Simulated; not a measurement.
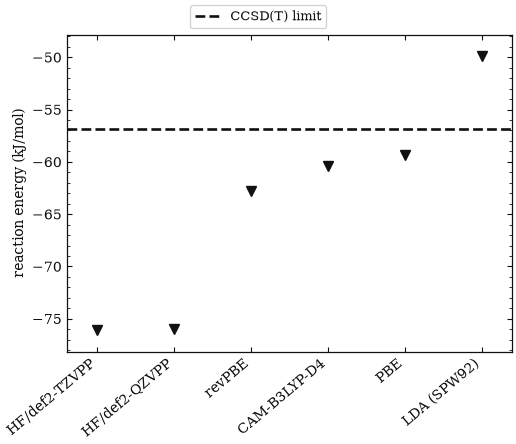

Electronic reaction energy of C₄H₅NS (Cc1cncs1) + H₂ ([H][H]) → C₃H₃NS (c1cscn1) + CH₄ (C) (SMILES in brackets) at several levels (functionals in def2-TZVPP unless a basis is named), isolated molecules at PBE0-D4 triple-zeta geometries, minima by their frequencies, no zero-point or thermal terms. The line is frozen-core CCSD(T) at the basis limit (MP2 extrapolated from triple and quadruple zeta, plus CCSD(T) less MP2 in a smaller set). No dispersion term is added to revPBE and PBE.

What range do the values span, the line included?

From −76.1 kJ/mol (HF/def2-TZVPP) to −49.9 kJ/mol (LDA (SPW92)).

What do zero-point energy and temperature add?

Zero-point change 17.9 kJ/mol; at 298.15 K and 1 bar the CCSD(T) limit plus thermal terms gives an enthalpy of reaction of −42.0 and a free energy of −48.2 kJ/mol (harmonic PBE0-D4 modes, ideal gas).
